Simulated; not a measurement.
# NaI: infrared lines

NaI, cubic, space group Pm3̄m (No. 221); a = 3.987 Å. The modes were computed with PBEsol by linear response (a plane-wave cutoff of 420 eV and 8 × 8 × 8 k-points), at the computed lattice constants. Each line is drawn with a width of 4 cm⁻¹, chosen for the plot; the lines are those of transverse modes, and the longitudinal ones of polar modes lie higher.

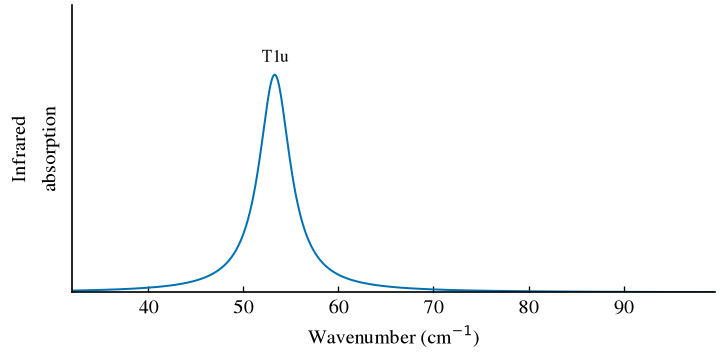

With two atoms in the primitive cell there are 3 optical modes. The two transverse ones lie at 53.3 cm⁻¹; the longitudinal one is lifted by its electric field. The crystal has a centre of inversion, so no mode shows in both spectra. So soft a polar mode, at 53 cm⁻¹, depends strongly on volume and functional: the crystal is close to becoming ferroelectric. The vibrations raise the dielectric constant from 3.84 (electrons alone) to 28.5. By the Lyddane–Sachs–Teller relation the longitudinal partner of the single infrared mode then lies at 145 cm⁻¹. Away from the zone centre this structure has imaginary frequencies with PBEsol, so it isn't stable at this level.

This is a hypothetical crystal: its structure was drawn up for calculations, not measured.

Run time: 33 s on 4 threads of Intel Xeon Platinum 8375C at 2.90GHz (Ice Lake), shared host (DFPT phonons and Raman tensors, PBEsol, NaI, 2 atoms, k-mesh 8×8×8, cutoff 420 eV).
